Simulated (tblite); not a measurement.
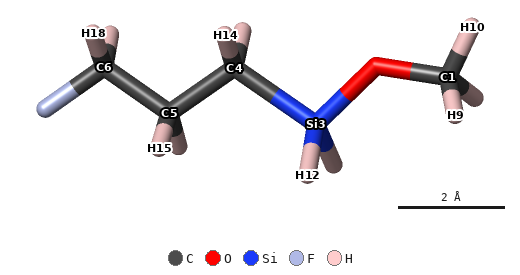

Figure 1. The input geometry (stick view, seen at a tilt; atoms are numbered from 1 in the order of the input). Bond lengths as drawn: C–C 1.52 Å, C–F 1.38 Å, C–H 1.09 to 1.10 Å, C–O 1.39 Å, C–Si 1.89 Å, H–Si 1.47 Å and O–Si 1.62 Å.

Molecular dynamics of C₄H₁₁FOSi (part 1 of 3)

System: C₄H₁₁FOSi, SMILES CO[SiH2]CCCF.
Method: GFN2-xTB Langevin dynamics, gas phase (tblite 0.8.0).

It belongs to a series of runs on one base structure; here: constitutional isomer.

Input file:
```
{"job": {"kind": "md", "xc": "GFN2-xTB", "basis": "xTB", "temperature": 200, "steps": 2000, "every": 50}, "charge": 0, "multiplicity": 1}
C      3.544718    -0.435600    -0.377640
O      2.227380     0.009764    -0.483477
Si     0.878637    -0.735839     0.017016
C     -0.477825     0.471043    -0.517471
C     -1.852456    -0.011538    -0.081358
C     -2.945242     0.938745    -0.547722
F     -4.177567     0.518696    -0.102548
H      3.696538    -1.334533    -0.979229
H      3.796859    -0.665942     0.659633
H      4.200466     0.356132    -0.741049
H      0.712871    -2.047579    -0.623283
H      0.896248    -0.940968     1.470713
H     -0.468846     0.590869    -1.601828
H     -0.294728     1.460699    -0.096882
H     -1.895268    -0.089053     1.006107
H     -2.049607    -1.004335    -0.488648
H     -3.005171     0.978361    -1.640577
H     -2.795766     1.947394    -0.148175
```

The first line tells a small driver script what to run in tblite; the rest is the geometry in Å.

Run on 1 CPU thread, shared host.

Command:
```bash
OMP_NUM_THREADS=1 python <driver script> task.json out
```

Log:
```
t/fs     T/K      E/eV
    0.0   169.6   -673.38520
   25.0   138.9   -673.15957
   50.0   130.5   -673.09219
   75.0   172.3   -673.04196
  100.0   177.9   -673.07726
  125.0   170.2   -672.94395
  150.0   148.4   -672.97122
  175.0   181.7   -672.97258
  200.0   215.2   -673.02952
  225.0   157.5   -673.05742
  250.0   185.2   -673.00273
  275.0   241.0   -672.94516
  300.0   177.2   -672.64350
  325.0   203.4   -672.76777
  350.0   268.8   -672.84636
  375.0   294.1   -672.88074
  400.0   254.8   -672.77134
  425.0   197.1   -672.68137
  450.0   200.0   -672.68882
  475.0   275.9   -672.75440
  500.0   304.5   -672.88720
  525.0   251.6   -672.78592
  550.0   267.4   -672.85608
  575.0   190.2   -672.65516
  600.0   252.0   -672.72159
  625.0   364.4   -672.77115
  650.0   323.5   -672.66548
  675.0   241.4   -672.74663
  700.0   253.6   -672.80616
  725.0   210.5   -672.93725
  750.0   174.1   -673.01476
  775.0   252.4   -672.96706
  800.0   191.0   -672.78306
  825.0   220.7   -672.85301
  850.0   272.1   -672.91815
  875.0   198.7   -672.85535
  900.0   256.4   -673.02172
  925.0   186.7   -672.98373
  950.0   211.9   -673.05210
  975.0   131.1   -672.91505
 1000.0   147.9   -672.79803
```

Trajectory as extended XYZ (Å, eV, eV/Å), 41 frames, from step=0 to step=40:
```
18
Properties=species:S:1:pos:R:3:forces:R:3 step=0 time_fs=0.0 energy=-673.38520 temperature=169.6
C     3.5447   -0.4356   -0.3776   -0.0055   0.0030  -0.0022
O     2.2274    0.0098   -0.4835    0.0007  -0.0029  -0.0047
Si    0.8786   -0.7358    0.0170    0.0036  -0.0010  -0.0063
C    -0.4778    0.4710   -0.5175    0.0041  -0.0003  -0.0021
C    -1.8525   -0.0115   -0.0814    0.0032   0.0003  -0.0010
C    -2.9452    0.9387   -0.5477   -0.0015   0.0024  -0.0002
F    -4.1776    0.5187   -0.1025   -0.0027  -0.0020  -0.0032
H     3.6965   -1.3345   -0.9792    0.0007  -0.0026   0.0037
H     3.7969   -0.6659    0.6596   -0.0012   0.0012   0.0012
H     4.2005    0.3561   -0.7410   -0.0003  -0.0005  -0.0019
H     0.7129   -2.0476   -0.6233    0.0073   0.0009   0.0017
H     0.8962   -0.9410    1.4707   -0.0028  -0.0007   0.0059
H    -0.4688    0.5909   -1.6018   -0.0006  -0.0034   0.0006
H    -0.2947    1.4607   -0.0969   -0.0012  -0.0039   0.0022
H    -1.8953   -0.0891    1.0061    0.0015   0.0038   0.0028
H    -2.0496   -1.0043   -0.4886   -0.0011  -0.0008  -0.0033
H    -3.0052    0.9784   -1.6406    0.0019   0.0027   0.0004
H    -2.7958    1.9474   -0.1482   -0.0061   0.0038   0.0063
18
Properties=species:S:1:pos:R:3:forces:R:3 step=1 time_fs=25.0 energy=-673.15957 temperature=138.9
C     3.5527   -0.4853   -0.3506    0.0773  -1.0004  -1.4317
O     2.2448   -0.0416   -0.5177    0.2333   0.0798  -0.1592
Si    0.8779   -0.6788    0.0532    0.1239   0.6168   1.5400
C    -0.4904    0.5126   -0.4860    0.6486   0.8237  -0.8988
C    -1.8464   -0.0075   -0.0868    0.1211  -0.3234   0.7936
C    -2.9523    0.9455   -0.4826    0.5205   0.3692  -0.3783
F    -4.2019    0.4654   -0.2342   -0.1569  -0.0266   0.2901
H     3.7179   -1.4991   -0.8264   -0.2673   0.9409   0.0726
H     3.8175   -0.6397    0.6574    0.0967   0.0916   1.4238
H     4.2382    0.2358   -0.7943   -0.0833   0.0053  -0.1119
H     0.6414   -2.0145   -0.4000   -0.0922  -0.6740  -0.2686
H     0.9841   -0.7219    1.6039   -0.1513  -0.0121  -1.0228
H    -0.4317    0.6873   -1.5925   -0.1833  -0.3072   0.7207
H    -0.3351    1.5191   -0.0703    0.0015  -0.2814   0.1023
H    -1.8393   -0.1601    1.0147   -0.1945  -0.0525  -0.6180
H    -1.9804   -0.9670   -0.5859   -0.2930  -0.0742   0.1824
H    -2.8854    1.1017   -1.5536   -0.1477   0.0344  -0.5529
H    -2.8244    1.9359   -0.0235   -0.2536  -0.2097   0.3167
18
Properties=species:S:1:pos:R:3:forces:R:3 step=2 time_fs=50.0 energy=-673.09219 temperature=130.5
C     3.5705   -0.4961   -0.2375    0.6365  -0.5314  -0.8874
O     2.2738   -0.1063   -0.5571   -0.1963  -0.1927   0.2662
Si    0.8907   -0.6208    0.1289   -0.3633  -0.5792  -0.8541
C    -0.4924    0.5401   -0.4806    0.5649  -0.2176  -0.6801
C    -1.8628   -0.0175   -0.2082   -0.2982  -0.6519  -0.3615
C    -2.9785    1.0073   -0.4345    0.1833  -0.4738  -1.4283
F    -4.2120    0.3751   -0.3739    0.4240   0.5205   0.1963
H     3.8829   -1.4759   -0.7327   -0.4483   1.2698   0.1396
H     3.7302   -0.6700    0.8031   -0.2619  -0.0991   0.9788
H     4.2345    0.3382   -0.5020   -0.0162  -0.3816  -0.3351
H     0.5586   -2.0211   -0.3161    0.1849   0.4728   0.1010
H     0.9528   -0.6898    1.5656    0.0930   0.1182   0.5506
H    -0.3585    0.7500   -1.5448   -0.0779  -0.1926  -0.0793
H    -0.4465    1.5007   -0.0253    0.2648   0.8103   0.6082
H    -1.9052   -0.2765    0.8320   -0.0934  -0.3991   0.6291
H    -2.0053   -0.9671   -0.7938   -0.1972   1.0023   0.3781
H    -2.9017    1.4711   -1.4402   -0.1315  -0.4277   0.0700
H    -2.9226    1.8478    0.2419   -0.2670  -0.0471   0.7079
18
Properties=species:S:1:pos:R:3:forces:R:3 step=3 time_fs=75.0 energy=-673.04196 temperature=172.3
C     3.5492   -0.5388   -0.1373    0.0562   0.1119   1.7633
O     2.2963   -0.0942   -0.5089   -0.9061  -0.1970  -0.2776
Si    0.8801   -0.6263    0.1328    0.6863   0.4131  -0.0702
C    -0.4524    0.6000   -0.4521   -0.5186  -1.1122  -0.2627
C    -1.8599   -0.0057   -0.2480    0.3042   0.0369  -0.5015
C    -3.0034    1.0088   -0.4160    0.4310  -0.2343  -0.9582
F    -4.2194    0.3443   -0.5196    0.5485   0.4736   0.0968
H     3.8556   -1.4853   -0.5888   -0.1316   0.2480  -0.1632
H     3.5709   -0.6692    0.9860    0.0415  -0.1811  -0.8348
H     4.2221    0.2808   -0.3251    0.5702   0.0444  -0.4535
H     0.6876   -2.0066   -0.2902   -0.2014  -0.1632  -0.0007
H     1.1088   -0.5514    1.5945   -0.3052  -0.0941  -0.1163
H    -0.3706    0.8753   -1.4987    0.1567  -0.2516  -0.2735
H    -0.3213    1.5170    0.0459   -0.0565   1.1078   0.9968
H    -1.9877   -0.5392    0.6926    0.1802   0.3249   0.2578
H    -1.9124   -0.7929   -1.0059   -0.4509   0.1402  -0.1075
H    -2.8763    1.6633   -1.3083   -0.1293  -0.7368  -0.0264
H    -3.0371    1.7175    0.3885   -0.2752   0.0694   0.9314
18
Properties=species:S:1:pos:R:3:forces:R:3 step=4 time_fs=100.0 energy=-673.07726 temperature=177.9
C     3.4915   -0.5509   -0.0434   -0.8248   0.8786   0.9911
O     2.2496   -0.0934   -0.4935   -0.0296   0.0193   0.3529
Si    0.8686   -0.6275    0.1465   -0.5765   0.2119  -0.0342
C    -0.4015    0.6583   -0.4298   -0.7208  -0.0136   0.3535
C    -1.8004    0.0179   -0.2968   -0.0799   1.2005   1.3073
C    -2.9945    1.0052   -0.4149    0.4563  -0.2038   0.9391
F    -4.1712    0.3057   -0.6328    0.4840   0.3551  -0.0288
H     3.7138   -1.4592   -0.5011    0.5299  -1.5325  -0.8855
H     3.4710   -0.7277    1.0423    0.1180   0.2092  -0.1978
H     4.1959    0.2067   -0.2977    0.7362   0.4439  -0.0766
H     0.5309   -1.9441   -0.3855    0.0411  -0.2034   0.0199
H     0.8609   -0.7037    1.6318    0.1133   0.0199  -0.3250
H    -0.2231    1.0343   -1.4511   -0.1694  -0.2057   0.4856
H    -0.3805    1.5086    0.2621    0.1050   0.0144  -0.2836
H    -1.9049   -0.5031    0.6767    0.2051   0.4594  -0.2421
H    -1.8955   -0.7499   -0.9921   -0.2780  -1.1143  -1.5333
H    -2.8620    1.7512   -1.1973   -0.0841  -0.1939  -0.3164
H    -3.1212    1.5551    0.5510   -0.0257  -0.3452  -0.5262
18
Properties=species:S:1:pos:R:3:forces:R:3 step=5 time_fs=125.0 energy=-672.94395 temperature=170.2
C     3.5248   -0.5377   -0.0119   -1.5241  -0.6417  -0.5003
O     2.2112   -0.1296   -0.3757   -0.0089  -0.0422   0.3560
Si    0.7607   -0.6247    0.1794    1.1412  -1.2296  -0.4714
C    -0.4428    0.6903   -0.3941    0.0570   0.0366   0.7791
C    -1.7816    0.0190   -0.3559   -0.5858  -1.4941  -0.5744
C    -2.9042    1.0101   -0.4685    0.1073  -0.2352   1.1256
F    -4.0495    0.3196   -0.7266   -0.5945   0.2236  -0.0167
H     3.6785   -1.5270   -0.4643    0.2905   0.2406   0.0131
H     3.6100   -0.6602    1.0658    0.1173   0.3185  -0.0011
H     4.1436    0.2182   -0.4508    0.6929   0.1404   0.1128
H     0.4840   -2.0900   -0.3041    0.0990   1.1654   0.2022
H     0.8402   -0.7671    1.6127   -0.1425   0.0418   0.5395
H    -0.2290    0.9683   -1.4179    0.0557   0.5121   0.0142
H    -0.5015    1.5704    0.2955    0.3685  -0.5464  -0.7630
H    -1.9450   -0.6602    0.4837    0.1635   0.4787   0.5386
H    -1.8856   -0.7111   -1.1871    0.1628   0.5693  -0.0743
H    -2.6844    1.6637   -1.2808   -0.2018   0.7175  -0.7489
H    -3.0197    1.5818    0.4821   -0.1981  -0.2554  -0.5311
18
Properties=species:S:1:pos:R:3:forces:R:3 step=6 time_fs=150.0 energy=-672.97122 temperature=148.4
C     3.4993   -0.5470    0.0231   -0.3955  -0.8042  -1.3065
O     2.1994   -0.1205   -0.2531    0.5951   0.6473   0.2504
Si    0.7766   -0.6852    0.1927   -0.0437   0.3777   1.2767
C    -0.4070    0.6836   -0.3308    0.1349  -0.5403  -0.1101
C    -1.7599    0.0276   -0.4410   -0.4412  -1.3446  -1.0051
C    -2.8953    1.0195   -0.5147    0.3414   0.1269  -0.5268
F    -4.1101    0.3874   -0.8186    0.9449   0.8004   0.2441
H     3.6021   -1.5725   -0.4053    0.1214   0.3514   0.7031
H     3.7375   -0.5009    1.0763    0.0334  -0.0777   0.0937
H     4.1320    0.0799   -0.5889    0.4771   0.3404   0.1783
H     0.5714   -1.8639   -0.5657   -0.3050  -1.0371  -0.3693
H     0.6515   -0.9196    1.6946    0.0704   0.0319  -0.8221
H    -0.0773    1.1720   -1.2474   -0.2411   0.0241   0.0428
H    -0.4734    1.4094    0.4548    0.0729   0.6175   0.2883
H    -1.9287   -0.5954    0.4133   -0.0017  -0.4236   0.7379
H    -1.8096   -0.7088   -1.3040    0.0697   1.0488   0.5887
H    -2.5693    1.7164   -1.3096   -0.9766   0.0217   0.0395
H    -2.9622    1.5588    0.4438   -0.4562  -0.1605  -0.3037
18
Properties=species:S:1:pos:R:3:forces:R:3 step=7 time_fs=175.0 energy=-672.97258 temperature=181.7
C     3.4971   -0.5840    0.0741   -0.6527  -0.2704  -1.7767
O     2.2252   -0.0068   -0.1453   -0.3032  -0.5717   0.4124
Si    0.7985   -0.7631    0.1515    0.3505   0.1166  -0.6933
C    -0.4299    0.6140   -0.1928   -0.6816  -1.1626  -2.1649
C    -1.7950    0.0034   -0.5138   -0.3008   0.2122  -0.6862
C    -2.9100    1.0739   -0.5631    2.1033  -0.3537  -1.0804
F    -4.0866    0.4926   -0.8786   -0.4943   0.1471  -0.2631
H     3.4640   -1.5968   -0.3839    0.3226   0.3615   0.4832
H     3.7149   -0.6413    1.1207    0.2665   0.0534   0.3978
H     4.2076    0.0166   -0.5207   -0.0780  -0.1702   0.6008
H     0.5228   -2.0103   -0.6349    0.3134   0.4848   0.1329
H     0.5794   -1.1343    1.5261    0.1479  -0.2175   0.5903
H    -0.2356    1.1853   -1.1042    0.5737   0.1853   0.2990
H    -0.4793    1.2563    0.6216   -0.2157   1.1768   1.3213
H    -2.1392   -0.6923    0.2075    0.0306  -0.8821   0.9067
H    -1.7400   -0.5514   -1.4737   -0.0567   0.4428   0.4040
H    -2.5721    1.8247   -1.3208   -0.8813  -0.2428   0.3800
H    -2.9522    1.4820    0.4189   -0.4444   0.6905   0.7362
18
Properties=species:S:1:pos:R:3:forces:R:3 step=8 time_fs=200.0 energy=-673.02952 temperature=215.2
C     3.4604   -0.6260    0.0723    0.0779   0.4835   0.5493
O     2.2352    0.0073    0.0307   -0.7170   0.5926   0.0766
Si    0.8252   -0.7833    0.1096    0.5699  -1.1691   0.0381
C    -0.4636    0.5536   -0.1357   -1.2205  -0.3033   0.7705
C    -1.8317   -0.0423   -0.5113   -0.4009   0.3352   0.7710
C    -2.8741    1.0889   -0.6228    1.1392  -1.2120  -0.8961
F    -4.1116    0.6132   -0.9501   -0.0623   0.0421   0.0993
H     3.4294   -1.4775   -0.5741    0.2410  -0.7407  -0.2450
H     3.6518   -0.9218    1.1206    0.3248   0.0464  -0.5478
H     4.1709    0.0985   -0.3173    0.3981  -0.0896   0.2642
H     0.9552   -1.8129   -0.9825   -0.3976   0.3227   0.3071
H     0.7966   -1.6032    1.3917   -0.2551   0.5211  -0.5685
H    -0.2162    1.2851   -0.8765    0.4054   0.3026  -0.4739
H    -0.6232    1.1109    0.7979    0.2269  -0.0889  -0.0859
H    -2.2243   -0.7135    0.2682    0.5034  -0.1957  -0.3970
H    -1.7614   -0.5144   -1.4783   -0.0629  -0.5030  -0.0810
H    -2.4906    1.6665   -1.4440   -0.3725   0.9390  -0.4583
H    -2.9056    1.6199    0.2915   -0.3978   0.7172   0.8773
18
Properties=species:S:1:pos:R:3:forces:R:3 step=9 time_fs=225.0 energy=-673.05742 temperature=157.5
C     3.4865   -0.6500    0.0989   -0.4075   0.6016   0.5474
O     2.2511    0.0056    0.2087   -0.9525  -0.4816  -0.3722
Si    0.8362   -0.8092    0.0436    0.0222   0.4189   0.3147
C    -0.4979    0.5003   -0.0636   -1.2011   0.7848   0.4808
C    -1.8641   -0.0794   -0.4761   -0.4233   0.5418   0.3564
C    -2.8321    1.1105   -0.7031    0.2626  -1.3170   1.3071
F    -4.1145    0.7131   -1.0256    0.5183   0.1587  -0.0357
H     3.4514   -1.3975   -0.6843    0.2228  -0.1188  -0.0551
H     3.6538   -1.1045    1.0794    0.5067  -0.1343  -0.2521
H     4.1963    0.1483   -0.1213    0.2909  -0.3361   0.0470
H     0.7525   -1.5449   -1.2069    0.2261  -0.2378  -0.2312
H     0.5115   -1.7082    1.1517    0.1947  -0.1005   0.0747
H    -0.2319    1.2594   -0.8023    0.1014  -0.0617  -0.0171
H    -0.7141    1.0761    0.8692    0.5823  -0.5033  -0.4608
H    -2.3310   -0.6583    0.3281    0.4738  -0.3344  -0.2174
H    -1.7673   -0.6623   -1.3898   -0.1436  -0.0991   0.1180
H    -2.3830    1.6649   -1.4713   -0.0528   1.1826  -1.2868
H    -2.8814    1.6783    0.2402   -0.2213   0.0362  -0.3177
18
Properties=species:S:1:pos:R:3:forces:R:3 step=10 time_fs=250.0 energy=-673.00273 temperature=185.2
C     3.5647   -0.6277    0.1272   -1.3134   0.7455  -0.1791
O     2.2472   -0.0459    0.2145    0.3163  -0.4399  -0.3788
Si    0.8340   -0.8349    0.0077    0.1170  -0.3550  -0.2269
C    -0.5558    0.4692   -0.0058    0.1300   1.1948   0.1749
C    -1.9105   -0.0556   -0.4251   -0.2812   0.8428  -0.8763
C    -2.8266    1.1492   -0.7459   -0.0966  -0.5636   2.0278
F    -4.1067    0.7539   -1.0354    0.0230  -0.0546  -0.0965
H     3.6386   -1.2725   -0.7890    0.1031   0.5949   0.9593
H     3.6850   -1.1779    1.0596    0.3932  -0.2246  -0.2812
H     4.2143    0.2605    0.1007    0.1147  -0.6301  -0.1546
H     0.9500   -1.6215   -1.2927   -0.2111   0.4197   0.6425
H     0.6306   -1.7861    1.1269   -0.0209   0.0965  -0.2237
H    -0.2976    1.3073   -0.7150   -0.0267  -0.7725   0.5664
H    -0.7387    0.9798    0.9681    0.5825  -0.3952  -0.4312
H    -2.4169   -0.6295    0.3061   -0.1377  -0.7292   0.9206
H    -1.8062   -0.6580   -1.3186   -0.0939  -0.1787  -0.2695
H    -2.4141    1.6210   -1.5888    0.2110   1.0605  -1.1153
H    -2.9162    1.8339    0.1627    0.1908  -0.6114  -1.0584
18
Properties=species:S:1:pos:R:3:forces:R:3 step=11 time_fs=275.0 energy=-672.94516 temperature=241.0
C     3.5488   -0.5616    0.1251   -0.2825   0.3622   0.4397
O     2.2034   -0.1241    0.1840    0.6179  -0.0734   0.0994
Si    0.7977   -0.8931    0.0072   -0.0989  -0.9618   0.6913
C    -0.5304    0.4549   -0.0060    1.1923   0.7374   1.2802
C    -1.8930    0.0269   -0.4084   -0.9013  -0.2418  -0.0676
C    -2.8019    1.2086   -0.8126    1.4895  -0.6903   0.1883
F    -4.0807    0.7697   -0.9750    0.0082   0.2726  -0.4489
H     3.8218   -1.0055   -0.8622   -0.2601   0.5060   0.7297
H     3.7587   -1.2822    0.9291   -0.2180  -0.1120  -0.3230
H     4.1208    0.3416    0.3956    0.1454  -0.3375  -0.5829
H     0.8242   -1.4057   -1.3258   -0.0849  -0.6083  -0.7707
H     0.6150   -2.0565    1.0200    0.0688   0.9360  -0.6836
H    -0.1461    1.2582   -0.6462   -0.2182  -0.0262   0.0699
H    -0.5755    0.8560    1.0229   -0.0034   0.2107  -0.3923
H    -2.3995   -0.4644    0.4155    0.0432  -0.3775   0.1693
H    -1.7882   -0.6836   -1.2265   -0.4112   0.0091  -0.1821
H    -2.3024    1.6022   -1.7010   -0.9072   0.2610  -0.5038
H    -2.7932    1.9793   -0.0484   -0.1793   0.1337   0.2870
18
Properties=species:S:1:pos:R:3:forces:R:3 step=12 time_fs=300.0 energy=-672.64350 temperature=177.2
C     3.5041   -0.4916    0.1470   -0.0602  -0.7917  -1.0972
O     2.1378   -0.1901    0.2099    0.7152  -0.2379   0.0658
Si    0.7741   -1.0095   -0.0084   -0.9803   2.0258  -1.2688
C    -0.4357    0.5611   -0.0106    0.0504  -2.2026  -1.8981
C    -1.8444    0.0864   -0.4085    0.2149  -0.8675  -1.0928
C    -2.7600    1.2500   -0.8777    1.4871  -1.7946  -1.1301
F    -4.0729    0.8035   -0.9150    0.7443   0.6291  -0.4275
H     3.7556   -0.7686   -0.9250   -0.0100   0.4752   1.0832
H     3.8419   -1.3307    0.7726   -0.5263  -0.0034  -0.0236
H     4.0405    0.3738    0.4918    0.2790   0.4735  -0.1843
H     0.5268   -1.7670   -1.2662    0.3968   0.1774   0.3079
H     0.4054   -1.7558    1.0994   -0.2749  -1.2888   1.4705
H    -0.0683    1.1725   -0.8391   -0.0517   0.4024   0.4816
H    -0.4715    1.0411    0.9203    0.1550   0.8745   0.8899
H    -2.3654   -0.3666    0.4224    0.0961  -0.3233   0.3186
H    -1.7160   -0.7460   -1.2228   -0.5991   1.5818   1.1914
H    -2.3083    1.5877   -1.8513   -1.2699  -0.2040   0.3218
H    -2.6458    2.0371   -0.1896   -0.3664   1.0741   0.9919
```

The tblite run behind this (18 atoms in its input) took 45 s (wall time) on one thread (processor not recorded).
